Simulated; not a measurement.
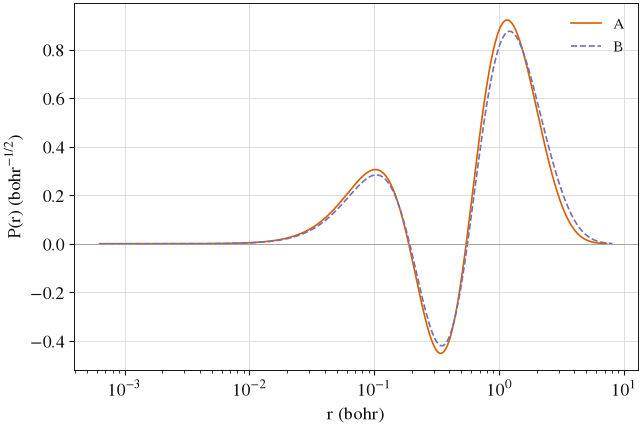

Two nuclei with the same 78 electrons, [Xe] 4f14 5d10, were computed: Au⁺; Hg²⁺. Level of theory: scalar-relativistic Kohn-Sham, LB94 model potential, spin-polarised, spherical densities, finite nucleus. Computed with the in-house radial solver.

The plot shows P(r) = r R(r) of the 5d down orbital in both runs (large components where relativistic).

Which curve belongs to which run?

Answer. A is Hg²⁺ (⟨r⟩ = 1.44 bohr, eigenvalue −36.4 eV); B is Au⁺ (⟨r⟩ = 1.56 bohr, eigenvalue −22.1 eV). The larger nuclear charge pulls the orbital in.

Timing: of two timed runs behind this, the shorter took 15 s of wall time and the longer 17 s, on one thread (processor not recorded).
